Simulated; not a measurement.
# Dielectric response of LiF (110) films, part 4 of 5

Wanted: ε of rocksalt LiF (110) by finite fields on slabs, and the band edges against the vacuum where run.

Plane-wave DFT, PBE, built-in PAW (the session's first sound run).

So far, gap on the k-mesh (eV): step 2 (relaxing the film, 10 atoms, units 5) 6.05; step 11 (the relaxed film, single point, 16 atoms, units 8) 6.13; step 12 (single point, 16 atoms, units 8, field 0.1 V/Å) 5.50; step 13 (atoms held, 16 atoms, units 8, field -0.1 V/Å) 5.50; step 15 (relaxing the film, 24 atoms, units 12) 6.13.

**17. Single point on the relaxed film, 24 atoms, units 12**

The next thickness, treated alike, so that differences show the interior and the faces cancel.

input.yaml reads:

```yaml
crystal:
  lattice:
    - [2.84964033, 0.0, 0.0]
    - [0.0, 4.03, 0.0]
    - [0.0, 0.0, 33.673021805]
  atoms:
    - { symbol: Li, position: [0.5, 0.5, 0.269259101] }
    - { symbol: F, position: [0.5, 0.0, 0.2651212024] }
    - { symbol: Li, position: [0.0, 0.0, 0.3037800972] }
    - { symbol: F, position: [0.0, 0.5, 0.3060630161] }
    - { symbol: Li, position: [0.5, 0.5, 0.3510023024] }
    - { symbol: F, position: [0.5, 0.0, 0.3500304555] }
    - { symbol: Li, position: [0.0, 0.0, 0.3921707999] }
    - { symbol: F, position: [0.0, 0.5, 0.3926500249] }
    - { symbol: Li, position: [0.5, 0.5, 0.4358903317] }
    - { symbol: F, position: [0.5, 0.0, 0.4356548286] }
    - { symbol: Li, position: [0.0, 0.0, 0.4783954101] }
    - { symbol: F, position: [0.0, 0.5, 0.4785422234] }
    - { symbol: Li, position: [0.5, 0.5, 0.5216045897] }
    - { symbol: F, position: [0.5, 0.0, 0.521457776] }
    - { symbol: Li, position: [0.0, 0.0, 0.5641096679] }
    - { symbol: F, position: [0.0, 0.5, 0.5643451708] }
    - { symbol: Li, position: [0.5, 0.5, 0.6078291999] }
    - { symbol: F, position: [0.5, 0.0, 0.6073499745] }
    - { symbol: Li, position: [0.0, 0.0, 0.6489976971] }
    - { symbol: F, position: [0.0, 0.5, 0.6499695454] }
    - { symbol: Li, position: [0.5, 0.5, 0.6962199027] }
    - { symbol: F, position: [0.5, 0.0, 0.693936985] }
    - { symbol: Li, position: [0.0, 0.0, 0.7307408994] }
    - { symbol: F, position: [0.0, 0.5, 0.7348787983] }
kpoints:
  mp_grid: { grid: [10, 6, 1] }
hamiltonian:
  xc: pbe
scf:
  occupations: { method: fixed }
  convergence: { dr2_threshold: 1.0e-09 }
efield:
  axis: 3
  dipole_correction: true
  ramp_position: 0.97
  ramp_width: 0.06
output:
  eigenvalues: true
  dos: { projected: true, e_range: [-7, 7] }
  write_potential: true
  write_density: true
  volumetric_format: npy
checkpoint:
  write: end12.run
  compress: false
  write_wavefunctions: false
```

Launch:

```bash
$ dft run input.yaml --threads 8 --pin off --max-ram 12288MiB --backend cpu --events-out ev --progress --plain --runs-dir out
```

Numbers of over 12 decimals in the logs are rounded to 6 here.

The program printed:

```text
[...]
Crystal: 24 atoms, lattice volume = 386.703 Å³
Basis set: ecut = 420 eV, 7589 PW (Γ)
Bands: 84, of which v1, the nominal top of the filled ones, is band 60 counted from 1 (59 counted from 0)
Symmetry: 4 space group operations
k-points: 24 of 60
[...]
k-point 1: bands = [... 56 lower, -3.3367, -3.3296, -2.6823, -2.6818, 3.6943, 3.6976, 4.8790, 5.4199, ... 20 higher]
  k-point 2: bands = [... 56 lower, -3.3041, -3.3036, -2.7030, -2.7024, 4.3677, 4.3701, 5.6363, 6.1497, ... 20 higher]
  k-point 23: bands = [... 56 lower, -3.4593, -3.4586, -3.2101, -3.2096, 6.8220, 6.8224, 7.5854, 7.5863, ... 20 higher]
[key lines of the parts left out:]
SCF converged after 8 iterations
Free energy (F): -12192.967183 eV
Fermi energy:    -2.671342 eV
Dipole field:    D = -0.000003 V/Å  (p = -0.000007 e·Å, saw-weighted, corrected)
Work function:   Φ+ = 7.1984 eV   Φ− = 7.1983 eV
```

The job ended after 28 s (8 threads of Arm Neoverse N1, shared host; peak memory 1.8 GiB; 3.6 min of CPU time).

Running mean over 1.425 Å of the planar mean; the ramp of the sawtooth is left out. Table of electron's electrostatic potential energy less the highest filled level by z:

| z (Å) | electron's electrostatic potential energy less the highest filled level (eV) |
| --- | --- |
| 5.0 | 7.20 |
| 7.5 | 6.91 |
| 10.0 | -0.594 |
| 12.5 | -0.0411 |
| 15.0 | 0.0942 |
| 17.5 | 0.0664 |
| 20.0 | 0.195 |
| 22.5 | 0.659 |
| 25.0 | 1.17 |
| 27.5 | 7.19 |
| 30.0 | 7.20 |

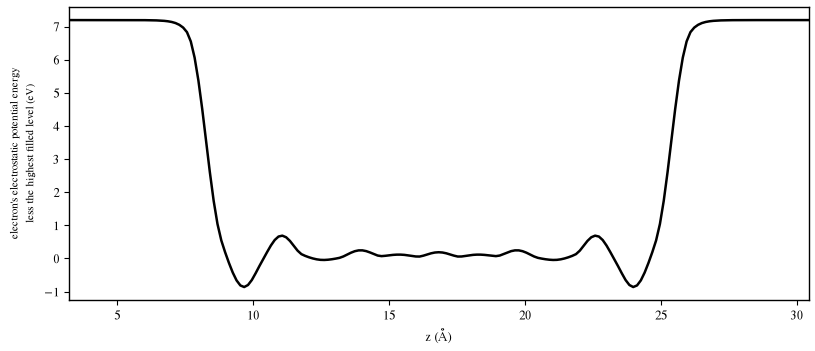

Electron's electrostatic potential energy less the highest filled level against z.

The gap is 6.13 eV, with the valence edge 7.20 eV and the conduction edge 1.07 eV under the upper vacuum level.

**18. Atoms held, 24 atoms, units 12, field 0.1 V/Å**

Changes to input.yaml since step 17:

```diff
@@ -36,3 +36,3 @@
   occupations: { method: fixed }
-  convergence: { dr2_threshold: 1.0e-09 }
+  convergence: { dr2_threshold: 1.0e-10 }
 efield:
@@ -42,5 +42,4 @@
   ramp_width: 0.06
+  amplitude: 0.1
 output:
-  eigenvalues: true
-  dos: { projected: true, e_range: [-7, 7] }
   write_potential: true
@@ -48,5 +47 @@
   volumetric_format: npy
-checkpoint:
-  write: end12.run
-  compress: false
-  write_wavefunctions: false
```

The program printed:

```text
[...]
Crystal: 24 atoms, lattice volume = 386.703 Å³
Basis set: ecut = 420 eV, 7589 PW (Γ)
Bands: 84, of which v1, the nominal top of the filled ones, is band 60 counted from 1 (59 counted from 0)
Symmetry: 4 space group operations
k-points: 24 of 60
[...]
k-point 0: bands = [... 56 lower, -3.1021, -3.0538, -3.0187, -2.2897, 2.9290, 3.9710, 4.0906, 5.3022, ... 20 higher]
  k-point 1: bands = [... 56 lower, -3.1398, -3.0646, -2.9846, -2.2997, 3.1669, 4.2078, 4.3437, 5.5596, ... 20 higher]
  k-point 2: bands = [... 56 lower, -3.1840, -3.0858, -2.9336, -2.3197, 3.8474, 4.8764, 5.0892, 6.2709, ... 20 higher]
  k-point 23: bands = [... 56 lower, -3.5124, -3.3084, -3.0838, -2.8568, 6.4559, 7.1646, 7.5162, 7.5920, ... 20 higher]
[key lines of the parts left out:]
SCF converged after 12 iterations
Free energy (F): -12192.970129 eV
Fermi energy:    -2.289723 eV
Dipole field:    D = 0.027582 V/Å  (p = 0.058945 e·Å, saw-weighted, corrected)
```

It took 32 s on 8 threads; peak memory 1.8 GiB.

The dipole is 0.0589 e·Å, and the gap on the mesh 5.219 eV.

**19. Single point, 24 atoms, units 12, field -0.1 V/Å**

Changes to input.yaml since step 18:

```diff
@@ -42,3 +42,3 @@
   ramp_width: 0.06
-  amplitude: 0.1
+  amplitude: -0.1
 output:
```

The program printed:

```text
[...]
Crystal: 24 atoms, lattice volume = 386.703 Å³
Basis set: ecut = 420 eV, 7589 PW (Γ)
Bands: 84, of which v1, the nominal top of the filled ones, is band 60 counted from 1 (59 counted from 0)
Symmetry: 4 space group operations
k-points: 24 of 60
[...]
k-point 0: bands = [... 56 lower, -3.1024, -3.0532, -3.0192, -2.2903, 2.9296, 3.9704, 4.0900, 5.3026, ... 20 higher]
  k-point 1: bands = [... 56 lower, -3.1401, -3.0640, -2.9850, -2.3003, 3.1674, 4.2072, 4.3430, 5.5599, ... 20 higher]
  k-point 2: bands = [... 56 lower, -3.1843, -3.0853, -2.9341, -2.3203, 3.8479, 4.8759, 5.0886, 6.2710, ... 20 higher]
  k-point 23: bands = [... 56 lower, -3.5128, -3.3086, -3.0844, -2.8574, 6.4555, 7.1650, 7.5171, 7.5912, ... 20 higher]
[key lines of the parts left out:]
SCF converged after 12 iterations
Free energy (F): -12192.970131 eV
Fermi energy:    -2.290286 eV
Dipole field:    D = -0.027589 V/Å  (p = -0.058959 e·Å, saw-weighted, corrected)
```

The job ended after 32 s (8 threads; peak memory 1.8 GiB).

The dipole is -0.0590 e·Å, and the gap on the mesh 5.220 eV.

**20. Response with the atoms held, 24 atoms, units 12**

This step: plane-wave DFT, PBE, built-in PAW; response to a field along the normal, atoms held.

Local field over the applied field, running mean. From the potentials at -0.1 and 0.1 V/Å; running mean over 1.425 Å, taken twice. Local field over applied field against z:

| z (Å) | local field over applied field |
| --- | --- |
| 4 | 1.000 |
| 6 | 0.993 |
| 8 | 0.727 |
| 10 | 0.461 |
| 12 | 0.485 |
| 14 | 0.487 |
| 16 | 0.486 |
| 18 | 0.485 |
| 20 | 0.487 |
| 22 | 0.489 |
| 24 | 0.452 |
| 26 | 0.813 |
| 28 | 0.997 |

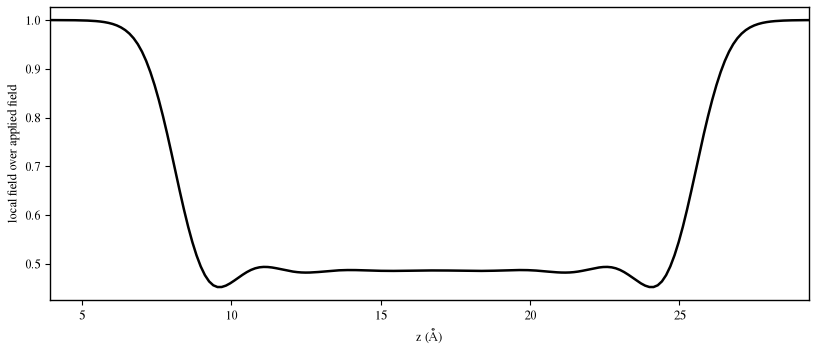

Local field over applied field, plotted against z.

The induced dipole is that of a conductor 9.29 Å thick.

**21. Relaxing in the field, 24 atoms, units 12, field 0.05 V/Å**

This step: plane-wave DFT, PBE, built-in PAW.

The same pair of relaxations in the field for this thickness.

Changes to input.yaml since step 19:

```diff
@@ -42,3 +42,6 @@
   ramp_width: 0.06
-  amplitude: -0.1
+  amplitude: 0.05
+relax:
+  f_tol: 0.0006
+  max_steps: 70
 output:
```

The program printed:

```text
[...]
Crystal: 24 atoms, lattice volume = 386.703 Å³
Basis set: ecut = 420 eV, 7589 PW (Γ), exchange–correlation on 40×54×480 points (8 copies of the dense FFT grid, shifted against one another)
Bands: 84, of which v1, the nominal top of the filled ones, is band 60 counted from 1 (59 counted from 0)
Symmetry: 4 space group operations
k-points: 24 of 60
[...]
- { symbol: F, position: [0.0, 0.5, 0.564287] }
    - { symbol: Li, position: [0.5, 0.5, 0.607869] }
    - { symbol: F, position: [0.5, 0.0, 0.607302] }
    - { symbol: Li, position: [0.0, 0.0, 0.649055] }
    - { symbol: F, position: [0.0, 0.5, 0.649897] }
    - { symbol: Li, position: [0.5, 0.5, 0.696241] }
    - { symbol: F, position: [0.5, 0.0, 0.693898] }
    - { symbol: Li, position: [0.0, 0.0, 0.730804] }
    - { symbol: F, position: [0.0, 0.5, 0.734790] }
[key lines of the parts left out:]
SCF converged after 5 iterations
Free energy (F): -12192.968034 eV
Fermi energy:    -2.638837 eV
Dipole field:    D = 0.024209 V/Å  (p = 0.051735 e·Å, saw-weighted, corrected)
```

The job ended after 65 s (8 threads; peak memory 1.7 GiB; 8.3 min of CPU time).

No atom moved by 0.005 Å in the relaxation.

The relaxation took 4 steps and lowered the energy by 5.6e-4 eV; the largest force on the free atoms ends at 4.5e-4 eV/Å.

The dipole is 0.0517 e·Å, and the gap on the mesh 6.007 eV.

**22. Relaxing in the field, 24 atoms, units 12, field -0.05 V/Å**

The opposite sign, again from the field-free geometry; the difference of the two cancels what relaxes without a field.

Changes to input.yaml since step 21:

```diff
@@ -42,3 +42,3 @@
   ramp_width: 0.06
-  amplitude: 0.05
+  amplitude: -0.05
 relax:
```

The program printed:

```text
[...]
Crystal: 24 atoms, lattice volume = 386.703 Å³
Basis set: ecut = 420 eV, 7589 PW (Γ), exchange–correlation on 40×54×480 points (8 copies of the dense FFT grid, shifted against one another)
Bands: 84, of which v1, the nominal top of the filled ones, is band 60 counted from 1 (59 counted from 0)
Symmetry: 4 space group operations
k-points: 24 of 60
[...]
- { symbol: F, position: [0.0, 0.5, 0.564398] }
    - { symbol: Li, position: [0.5, 0.5, 0.607779] }
    - { symbol: F, position: [0.5, 0.0, 0.607390] }
    - { symbol: Li, position: [0.0, 0.0, 0.648925] }
    - { symbol: F, position: [0.0, 0.5, 0.650027] }
    - { symbol: Li, position: [0.5, 0.5, 0.696180] }
    - { symbol: F, position: [0.5, 0.0, 0.693953] }
    - { symbol: Li, position: [0.0, 0.0, 0.730657] }
    - { symbol: F, position: [0.0, 0.5, 0.734948] }
[key lines of the parts left out:]
SCF converged after 5 iterations
Free energy (F): -12192.968034 eV
Fermi energy:    -2.638837 eV
Dipole field:    D = -0.024209 V/Å  (p = -0.051735 e·Å, saw-weighted, corrected)
```

The job ended after 65 s (8 threads; peak memory 1.7 GiB; 8.3 min of CPU time).

No atom moved by 0.005 Å in the relaxation.

The relaxation took 4 steps and lowered the energy by 5.6e-4 eV; the largest force on the free atoms ends at 4.5e-4 eV/Å.

The dipole is -0.0517 e·Å, and the gap on the mesh 6.007 eV.

**23. Response with the atoms relaxed, 24 atoms, units 12**

This step: plane-wave DFT, PBE, built-in PAW; response to a field along the normal, atoms relaxed.

Numbers from this step:

- equivalent conductor thickness p/(ε₀AE): 16.30 Å
- inner field over outer field: 0.09796
- local ε in the middle: 10.21

Local field over the applied field, running mean. From the potentials at -0.05 and 0.05 V/Å; running mean over 1.425 Å, taken twice. Local field over applied field against z:

| z (Å) | local field over applied field |
| --- | --- |
| 5 | 0.999 |
| 6 | 0.992 |
| 7 | 0.870 |
| 8 | 0.509 |
| 9 | 0.159 |
| 10 | 0.0227 |
| 11 | 0.168 |
| 12 | 0.0831 |
| 13 | 0.0724 |
| 14 | 0.113 |
| 15 | 0.0818 |
| 16 | 0.0877 |
| 17 | 0.102 |
| 18 | 0.0804 |
| 19 | 0.0927 |
| 20 | 0.111 |
| 21 | 0.0593 |
| 22 | 0.122 |
| 23 | 0.138 |
| 24 | 0.00636 |
| 25 | 0.284 |
| 26 | 0.632 |
| 27 | 0.954 |
| 28 | 0.997 |
| 29 | 1.000 |

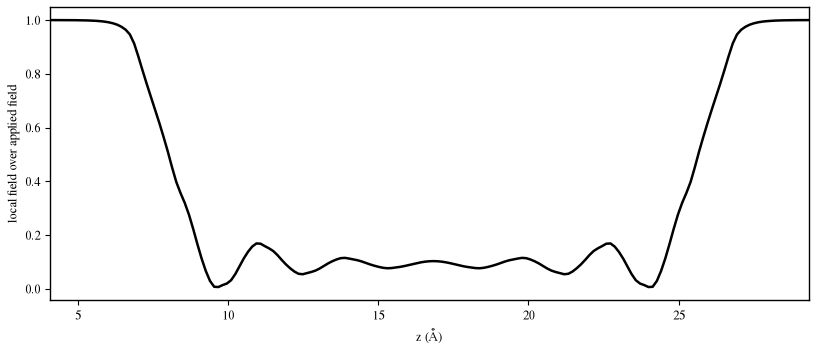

Local field over applied field against z.

The induced dipole is that of a conductor 16.30 Å thick.

**24. Electronic ε from the series**

This step: plane-wave DFT, PBE, built-in PAW; permittivity from the thickness series, atoms held.

Each added layer adds t(1 − 1/ε) to the dipole term, so the slope against thickness gives ε without a choice of where the film ends.

This step gave:

* slope: 0.5131
* intercept of the fit: 1.170 Å
* ε of the interior: 2.054

The equivalent conductor thickness by distance between the outer atoms:

| distance between the outer atoms (Å) | equivalent conductor thickness (Å) |
| --- | --- |
| 5.70 | 4.10 |
| 10.04 | 6.32 |
| 15.82 | 9.29 |

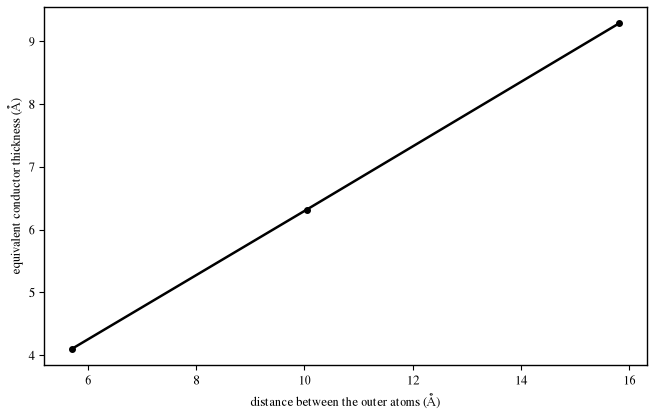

Equivalent conductor thickness against distance between the outer atoms.

By hand, from the thinnest and the thickest film: slope = (9.289 − 4.097) / (15.818 − 5.698) = 0.513, so ε = 1/(1 − 0.513) = 2.05.

**25. Static ε from the series**

This step: plane-wave DFT, PBE, built-in PAW; permittivity from the thickness series, atoms relaxed.

The same fit for the relaxed films. The nearer its slope lies to 1, the more ε hangs on small errors.

Numbers from this step:

| Quantity | Value |
| --- | --- |
| slope | 0.8976 |
| intercept of the fit | 2.105 Å |
| ε of the interior | 9.769 |

Equivalent conductor thickness against distance between the outer atoms:

| distance between the outer atoms (Å) | equivalent conductor thickness (Å) |
| --- | --- |
| 5.70 | 7.22 |
| 15.82 | 16.3 |

By hand, from the thinnest and the thickest film: slope = (16.304 − 7.221) / (15.818 − 5.699) = 0.898, so ε = 1/(1 − 0.898) = 9.77. One nm of such a film has the capacitance of 3.9/9.77 = 0.40 nm of SiO₂ (its equivalent oxide thickness).

**26. The bulk crystal**

This step: plane-wave DFT, PBE, built-in PAW.

System of this step: rocksalt LiF. It takes space group Fm-3m (No. 225, cubic). The conventional cell has a = 4.030 Å, b = 4.030 Å, c = 4.030 Å, α = 90.00°, β = 90.00°, γ = 90.00°. Nearest to Li lie 6 F at 2.02 Å. Nearest to F lie 6 Li at 2.02 Å. Farther neighbours and most contacts between anions are not listed.

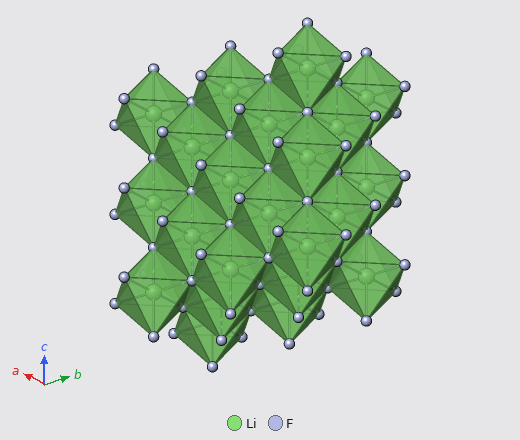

The cell of this step (lithium green, fluorine light blue). 1×2×2 conventional cells are drawn. Some periodic images of atoms are drawn too.

Band edges are better read in the bulk than in a thin slab, where confinement and surface states shift them. The bulk run gives them against its mean potential.

input.yaml reads:

```yaml
crystal:
  lattice:
    - [0.0, 2.015, 2.015]
    - [2.015, 0.0, 2.015]
    - [2.015, 2.015, 0.0]
  atoms:
    - { symbol: Li, position: [0.0, 0.0, 0.0] }
    - { symbol: F, position: [0.5, 0.5, 0.5] }
kpoints:
  mp_grid: { grid: [12, 12, 12] }
  band_path: { path: [VBM, CBM], npoints: 1 }
hamiltonian:
  xc: pbe
scf:
  occupations: { method: fixed }
  convergence: { dr2_threshold: 1.0e-09 }
output:
  eigenvalues: true
checkpoint:
  write: bulk.run
  compress: false
  write_wavefunctions: false
```

The program printed:

```text
[...]
Crystal: 2 atoms, lattice volume = 16.363 Å³
Basis set: ecut = 420 eV, 331 PW (Γ)
Bands: 9, of which v1, the nominal top of the filled ones, is band 5 counted from 1 (4 counted from 0)
Symmetry: 48 space group operations
[...]
k-points: 72 of 1728
[...]
SCF iter   1: F=—  HF=-1016.167981 eV  |F-HF|=—  |Δ(HF+E_count)|=         —  Δρ=1.01e-3  dr2=9.13e-5  ethr=1.77e-3  ⟨swp⟩=3.9  Hψ=3657  notcnv=0  defer=106
[...]
SCF iter   9: F=-1016.167787 eV  HF=-1016.167787 eV  |F-HF|=7.53e-11  |Δ(HF+E_count)|=  7.71e-10  Δρ=8.84e-7  dr2=8.84e-11  ethr=1.00e-11  ⟨swp⟩=2.0  Hψ=1224  notcnv=0
SCF 1 converged in 9 iterations: F = -1016.167787 eV  dr2 = 8.84e-11
[...]
SCF converged after 9 iterations
Free energy (F): -1016.167787 eV
[...]
Internal energy: -1016.167787 eV  (E = F + TS)
E sigma→0 (E₀):  -1016.167787 eV
Fermi energy:    0.986288 eV
[...]
--- Band table (eV; the first three rows and the last of 72) ---
[...]
```

Run time: 0.85 s. Hardware: 8 threads; peak memory 0.25 GiB; 2.9 s of CPU time.

Numbers from this step:

```
gap on the k-mesh                  : 9.075 eV
gap along the path                 : 9.074 eV
smallest direct gap along the path : 9.076 eV
gap, the smaller of path and mesh  : 9.074 eV
```

The gap is 9.07 eV.

**27. Band edges against the vacuum, levels PBE**

This step: plane-wave DFT, PBE, built-in PAW; band edges against the vacuum, bulk levels by PBE.

System of this step: LiF (110), 12 units. The cell holds 24 atoms: 12 Li and 12 F. Cell: a = 2.850 Å, b = 4.030 Å, c = 33.673 Å, α = 90.0°, β = 90.0°, γ = 90.0°. It derives from LiF (rocksalt LiF). Vacuum lies along c.

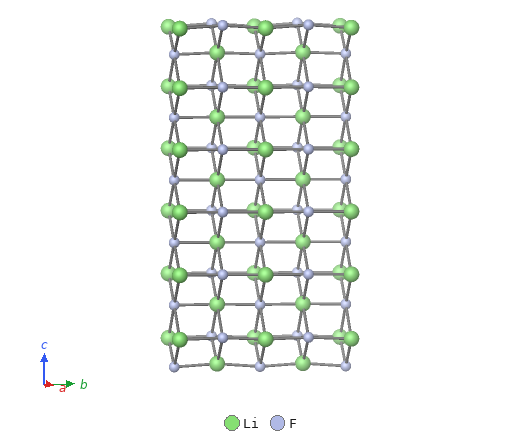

The cell of this step (lithium green, fluorine light blue). 1×2×1 cells are drawn. Some periodic images of atoms are drawn too.

The averaged potential in the middle of the thickest slab ties the bulk's levels to the vacuum level.

align.yaml reads:

```yaml
surface:
  bulk: { run: bulk.run }
  slab: { run: end12.run, axis: 3 }
  face: plus
  period: 1.42482
```

Launch:

```bash
$ dft align-bands align.yaml -- --threads 8 --pin off
```

The program printed:

```text
plus face
ionisation energy 7.812 eV
electron affinity -1.263 eV
  bulk: levels by pbe on the potential of pbe; from 16.12 to 17.55 Å its average varies by 0.1309 eV and climbs by +0.0000; the bulk's density to 1.77 % (its layers are strained against the bulk's: take a thicker slab or side, or run the bulk at their strain)
  vacuum: slopes by 0.0001 eV/Å; line-up 7.0653 eV
  the slab's own level stands +0.613 eV from the bulk's
  of the slab's run: its band edges are its mesh's, and a band can turn off it. A run with kpoints.band_path: { path: [VBM, CBM], npoints: 1 } finds the zone's; the potential's macroscopic average varies by 0.1309 eV from 16.124 to 17.549 Å, more than 0.03 eV: the crystal is too thin there to have an interior, or the window reaches out of it, or the period is not the layers'
```

Elapsed: 0.1 s, on 8 threads.

Numbers from this step:

* ionisation energy: 7.812 eV
* electron affinity: -1.263 eV
* slab level shift: 0.6134 eV

Check by hand: ionisation energy less affinity, 7.81 − (-1.26) = 9.07 eV, is the bulk gap at this level.

The program warns that the averaged potential varies by 0.13 eV in the slab's middle, which these edges carry as an error.

(Continued in part 5 of 5.)

[Logs are printed without paths, hosts, clocks, repeated set-up lines and the standing remarks that a program may print on its own settings, such as how far it seeks lower states.]

[Hosts, paths, dates, database ids (printed as entryN), source tags and the programs' standing remarks are cut or masked in the printed files.]

[Maps of the electrostatic potential energy from the program leave out the sawtooth potential of an applied field or a dipole correction, so their vacuum need not be flat; planar profiles and work functions include it.]
